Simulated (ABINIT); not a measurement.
**Positron calculation, with input and output: Si₂N (part 1 of 2)**

System: Si₂N (I4/mmm, 3 atoms in the cell).
Method: Kohn-Sham DFT of a periodic cell, PBE, JTH PAW PBE v2.0, no spin polarisation (ABINIT 10.8.3).

The structure was built on a prototype by a generator; it need not be a known phase. The geometry was changed: volume scaled by 1.04.

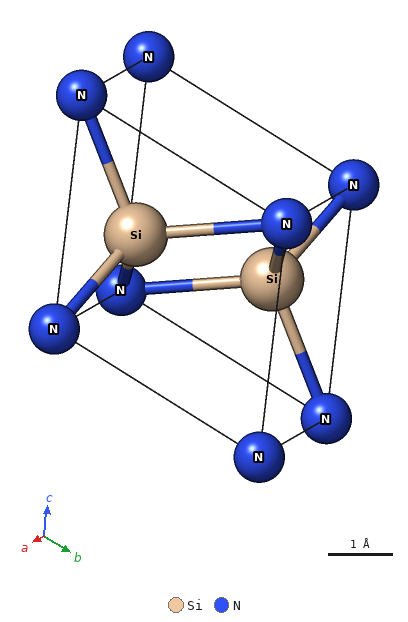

Fig. 1: The input geometry (ball-and-stick view of the cell of the calculation, seen slightly off an axis). An atom can appear more than once, as a periodic image.

### Input
```
# Datasets
ndtset 2

# Pseudopotentials
pp_dirpath "./"
pseudos "Si.GGA_PBE-JTH.xml, N.GGA_PBE-JTH.xml"

# Structure
acell 3*1.0 Angstrom
rprim
    -2.0724783501     2.0724783501     2.4299311193
     2.0724783501    -2.0724783501     2.4299311193
     2.0724783501     2.0724783501    -2.4299311193
ntypat 2
znucl 14 7
natom 3
typat 1 1 2
chkprim 0
chksymtnons 0
tolsym 1.0e-6
xred
            3/4            1/4            1/2
            1/4            3/4            1/2
            0.0            0.0            0.0

# Plane-wave basis
ecut 22.0
pawecutdg 44.0

# Exchange and correlation
ixc 11

# SCF cycle
nstep 80

# Output
iomode 3
prteig 0
prtebands 0
prtwf 0

# Dataset 1: electrons
kptopt1 1
ngkpt1 6 6 6
nshiftk1 1
shiftk1 0.0 0.0 0.0
nband1 11
occopt1 3
tsmear1 0.05 eV
tolvrs1 1.0e-10
prtden1 1

# Dataset 2: positron in the electrons' density
positron2 1
ixcpositron2 31
getden2 1
kptopt2 0
nkpt2 1
kpt2 0.0 0.0 0.0
nband2 1
occopt2 2
occ2 1.0
posocc2 1.0
toldfe2 1.0e-7
nline2 10
nnsclo2 2
optforces2 0
optstress2 0
prtden2 0
```

Launched with:
```bash
abinit run.abi > log 2>&1
```

### Output
```
.Version 10.8.3 of ABINIT
 DATASET    1 : space group I4/m m m (#139); Bravais tI (body-center tetrag.)
================================================================================
 Values of the parameters that define the memory need for DATASET  1.
     intxc =       0    ionmov =       0      iscf =      17    lmnmax =       8
     lnmax =       4     mgfft =      32  mpssoang =       2    mqgrid =    3001
     natom =       3  nloc_mem =       2    nspden =       1   nspinor =       1
    nsppol =       1      nsym =      16    n1xccc =       1    ntypat =       2
    occopt =       3   xclevel =       2
       mpw =        1406          nfft =       32768          nkpt =          30
 PAW method is used; the additional fine FFT grid is defined by:
   mgfftf=        45    nfftf =     91125
================================================================================
================================================================================

 DATASET    2 : space group I4/m m m (#139); Bravais tI (body-center tetrag.)
================================================================================
 Values of the parameters that define the memory need for DATASET  2.
     intxc =       0    ionmov =       0      iscf =      17    lmnmax =       8
     lnmax =       4     mgfft =      32  mpssoang =       2    mqgrid =    3001
     natom =       3  nloc_mem =       2    nspden =       1   nspinor =       1
    nsppol =       1      nsym =      16    n1xccc =       1    ntypat =       2
    occopt =       2   xclevel =       2
       mpw =         707          nfft =       32768          nkpt =           1
 PAW method is used; the additional fine FFT grid is defined by:
   mgfftf=        45    nfftf =     91125
================================================================================
================================================================================

--------------------------------------------------------------------------------
------------- Echo of variables that govern the present computation ------------
--------------------------------------------------------------------------------
 -outvars: echo values of preprocessed input variables --------
            acell      1.8897261259E+00  1.8897261259E+00  1.8897261259E+00 Bohr
              amu      2.80855000E+01  1.40067400E+01
          chkprim           0
      chksymtnons           0
             ecut      2.20000000E+01 Hartree
           getden1          0
           getden2          1
              ixc          11
      ixcpositron1          1
      ixcpositron2         31
           jdtset        1    2
           kptopt1          1
           kptopt2          0
         kptrlatt        6    0    0      0    6    0      0    0    6
          kptrlen1     4.31675801E+01
          kptrlen2     3.00000000E+01
            natom           3
            nband1         11
            nband2          1
           ndtset           2
            ngfft          32      32      32
          ngfftdg          45      45      45
             nkpt1         30
             nkpt2          1
            nline1          4
            nline2         10
           nnsclo1          0
           nnsclo2          2
            nstep          80
             nsym          16
           ntypat           2
           occopt1          3
           occopt2          2
        optforces1          2
        optforces2          0
        optstress1          1
        optstress2          0
        pawecutdg      4.40000000E+01 Hartree
         positron1          0
         positron2          1
           prtden1          1
           prtden2          0
        prtebands           0
           prteig           0
            prtwf           0
            rprim     -2.0724783501E+00  2.0724783501E+00  2.4299311193E+00
                       2.0724783501E+00 -2.0724783501E+00  2.4299311193E+00
                       2.0724783501E+00  2.0724783501E+00 -2.4299311193E+00
           shiftk1     0.00000000E+00  0.00000000E+00  0.00000000E+00
           shiftk2     5.00000000E-01  5.00000000E-01  5.00000000E-01
          spgroup         139
           toldfe1     0.00000000E+00 Hartree
           toldfe2     1.00000000E-07 Hartree
           tolsym      1.00000000E-06
           tolvrs1     1.00000000E-10
           tolvrs2     0.00000000E+00
           tsmear1     1.83746611E-03 Hartree
           tsmear2     1.00000000E-02 Hartree
            typat      1  1  2
           useylm           1
           xangst      1.1750094465E-16  2.0724783501E+00  1.2149655596E+00
                       2.0724783501E+00 -1.1750094465E-16  1.2149655596E+00
                       0.0000000000E+00  0.0000000000E+00  0.0000000000E+00
            xcart      2.2204460493E-16  3.9164164836E+00  2.2959521601E+00
                       3.9164164836E+00 -2.2204460493E-16  2.2959521601E+00
                       0.0000000000E+00  0.0000000000E+00  0.0000000000E+00
             xred      7.5000000000E-01  2.5000000000E-01  5.0000000000E-01
                       2.5000000000E-01  7.5000000000E-01  5.0000000000E-01
                       0.0000000000E+00  0.0000000000E+00  0.0000000000E+00
            znucl       14.00000    7.00000

================================================================================

 chkinp: Checking input parameters for consistency, jdtset=   1.

 chkinp: Checking input parameters for consistency, jdtset=   2.

================================================================================
== DATASET  1 ==================================================================

--- !DatasetInfo
iteration_state: {dtset: 1, }
dimensions: {natom: 3, nkpt: 30, mband: 11, nsppol: 1, nspinor: 1, nspden: 1, mpw: 1406, }
cutoff_energies: {ecut:  22.0, pawecutdg:  44.0, }
electrons: {nelect:   1.30000000E+01, charge:   0.00000000E+00, occopt:   3.00000000E+00, tsmear:   1.83746611E-03, }
meta: {optdriver: 0, ionmov: 0, optcell: 0, iscf: 17, paral_kgb: 0, }
...

 Exchange-correlation functional for the present dataset will be:
  GGA: Perdew-Burke-Ernzerhof functional - ixc=11
  J.P.Perdew, K.Burke, M.Ernzerhof, PRL 77, 3865 (1996)

 Real(R)+Recip(G) space primitive vectors, cartesian coordinates (Bohr,Bohr^-1):
 R(1)= -3.9164165  3.9164165  4.5919043  G(1)=  0.0000000  0.1276677  0.1088873
 R(2)=  3.9164165 -3.9164165  4.5919043  G(2)=  0.1276677  0.0000000  0.1088873
 R(3)=  3.9164165  3.9164165 -4.5919043  G(3)=  0.1276677  0.1276677  0.0000000
 Unit cell volume ucvol=  2.8172836E+02 bohr^3
 Angles (23,13,12)=  1.14038770E+02  1.14038770E+02  1.00678073E+02 degrees

 Coarse grid specifications (used for wave-functions):

 getcut: wavevector=  0.0000  0.0000  0.0000  ngfft=  32  32  32
         ecut(hartree)=     22.000   => boxcut(ratio)=   2.10827

 Fine grid specifications (used for densities):

 getcut: wavevector=  0.0000  0.0000  0.0000  ngfft=  45  45  45
         ecut(hartree)=     44.000   => boxcut(ratio)=   2.04813

--- Pseudopotential description ------------------------------------------------
- pspini: atom type   1  psp file is ./Si.GGA_PBE-JTH.xml
 Pseudopotential format is: paw10
 basis_size (lnmax)=  4 (lmn_size=  8), orbitals=   0   0   1   1
 Spheres core radius: rc_sph= 1.90944987
 Shapefunction is BESSEL type: shapef(r,l)=aa(1,l)*jl(q(1,l)*r)+aa(2,l)*jl(q(2,l)*r)
 Radius for shape functions =  1.60149249
 Compensation charge density is not taken into account in XC energy/potential

- pspini: atom type   2  psp file is ./N.GGA_PBE-JTH.xml
 Pseudopotential format is: paw10
 basis_size (lnmax)=  4 (lmn_size=  8), orbitals=   0   0   1   1
 Spheres core radius: rc_sph= 1.20497474
 Shapefunction is SIN type: shapef(r)=[sin(pi*r/rshp)/(pi*r/rshp)]**2
 Radius for shape functions =  1.00243812
 Compensation charge density is not taken into account in XC energy/potential

   1.63252040E+02                                ecore*ucvol(ha*bohr**3)
--------------------------------------------------------------------------------

================================================================================

--- !BeginCycle
iteration_state: {dtset: 1, }
solver: {iscf: 17, nstep: 80, nline: 4, wfoptalg: 10, }
tolerances: {tolvrs: 1.00E-10, }
...

     iter   Etot(hartree)      deltaE(h)  residm     nres2
 ETOT  1  -17.849955837393    -1.785E+01 4.488E-02 1.416E+01
 ETOT  2  -17.884864877810    -3.491E-02 2.192E-02 2.360E+01
 ETOT  3  -17.848269681828     3.660E-02 5.135E-03 1.209E+00
 ETOT  4  -17.849529830365    -1.260E-03 1.225E-03 5.924E-02
 ETOT  5  -17.849687913582    -1.581E-04 2.499E-04 1.115E-02
 ETOT  6  -17.849707874108    -1.996E-05 6.938E-04 7.639E-04
 ETOT  7  -17.849712742766    -4.869E-06 8.399E-05 4.312E-04
 ETOT  8  -17.849713559156    -8.164E-07 2.210E-04 3.521E-05
 ETOT  9  -17.849713828301    -2.691E-07 2.208E-05 6.059E-06
 ETOT 10  -17.849713893250    -6.495E-08 5.545E-05 4.214E-07
 ETOT 11  -17.849713911323    -1.807E-08 5.197E-06 1.076E-07
 ETOT 12  -17.849713916215    -4.892E-09 1.338E-05 2.562E-09
 ETOT 13  -17.849713917652    -1.437E-09 1.230E-06 7.594E-10
 ETOT 14  -17.849713918106    -4.542E-10 3.245E-06 1.518E-09
 ETOT 15  -17.849713918243    -1.367E-10 3.621E-07 1.434E-10
 ETOT 16  -17.849713918290    -4.702E-11 9.028E-07 3.848E-11

 At SCF step   16       nres2   =  3.85E-11 < tolvrs=  1.00E-10 =>converged.

 Cartesian components of stress tensor (hartree/bohr^3)
  sigma(1 1)=  1.19317114E-04  sigma(3 2)=  0.00000000E+00
  sigma(2 2)=  1.19317114E-04  sigma(3 1)=  0.00000000E+00
  sigma(3 3)=  2.19861945E-04  sigma(2 1)=  0.00000000E+00

--- !ResultsGS
iteration_state: {dtset: 1, }
comment   : Summary of ground state results
lattice_vectors:
- [ -3.9164165,   3.9164165,   4.5919043, ]
- [  3.9164165,  -3.9164165,   4.5919043, ]
- [  3.9164165,   3.9164165,  -4.5919043, ]
lattice_lengths: [   7.19460,    7.19460,    7.19460, ]
lattice_angles: [114.039, 114.039, 100.678, ] # degrees, (23, 13, 12)
lattice_volume:   2.8172836E+02
convergence: {deltae: -4.702E-11, res2:  3.848E-11, residm:  9.028E-07, diffor: null, }
etotal    :  -1.78497139E+01
entropy   :   0.00000000E+00
fermie    :   2.75490417E-01
cartesian_stress_tensor: # hartree/bohr^3
- [  1.19317114E-04,   0.00000000E+00,   0.00000000E+00, ]
- [  0.00000000E+00,   1.19317114E-04,   0.00000000E+00, ]
- [  0.00000000E+00,   0.00000000E+00,   2.19861945E-04, ]
pressure_GPa:  -4.4965E+00
xred      :
- [  7.5000E-01,   2.5000E-01,   5.0000E-01, Si]
- [  2.5000E-01,   7.5000E-01,   5.0000E-01, Si]
- [  0.0000E+00,   0.0000E+00,   0.0000E+00,  N]
cartesian_forces: # hartree/bohr
- [  2.71083350E-30,  -1.04908417E-30,   7.30123847E-31, ]
- [ -1.36800576E-30,   1.79603210E-30,  -3.22113462E-31, ]
- [ -1.34282774E-30,  -7.46947931E-31,  -4.08010385E-31, ]
force_length_stats: {min:   1.58983962E-30, max:   2.99704466E-30, mean:   2.28914621E-30, }
...

 Integrated electronic density in atomic spheres:
 ------------------------------------------------
 Atom  Sphere_radius  Integrated_density
    1        1.90945          1.42211878
    2        1.90945          1.42211878
    3        1.20497          2.41753864

================================================================================

 ----iterations are completed or convergence reached----
```

The ABINIT run behind this (3 atoms in its input) took 21 s of wall time on one thread of Arm Neoverse V1. The host was shared with other jobs, which can slow a run.
